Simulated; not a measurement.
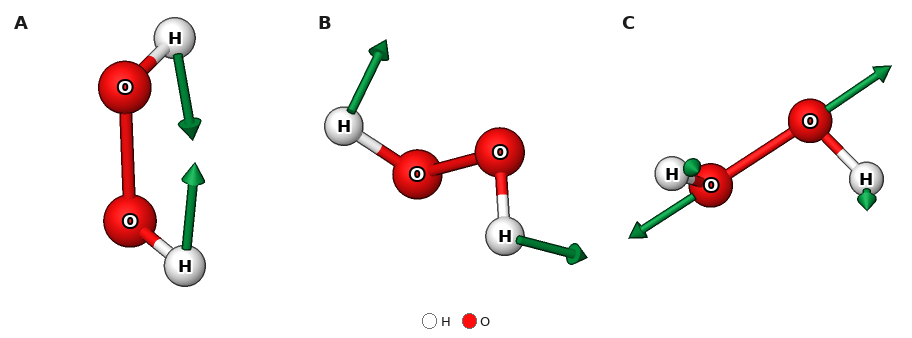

3 normal modes of one molecule or complex, as arrows. Harmonic vibrations computed with RKS PBE0-D4/def2-TZVP at a stationary point of the same level.

> Match the panels to the wavenumbers 395 cm⁻¹, 1008 cm⁻¹, 1464 cm⁻¹.

A: 1464 cm⁻¹, H–O–O bending
B: 395 cm⁻¹, a torsion or out-of-plane motion in which bond lengths and bond angles hardly change
C: 1008 cm⁻¹, O–O stretching

The PBE0-D4/def2-TZVP vibrational analysis behind this (4 atoms in its input) took 7 s of wall time on 4 threads of Intel Xeon at 2.5 GHz. The host was shared, so the time is rough. The program was a development build.
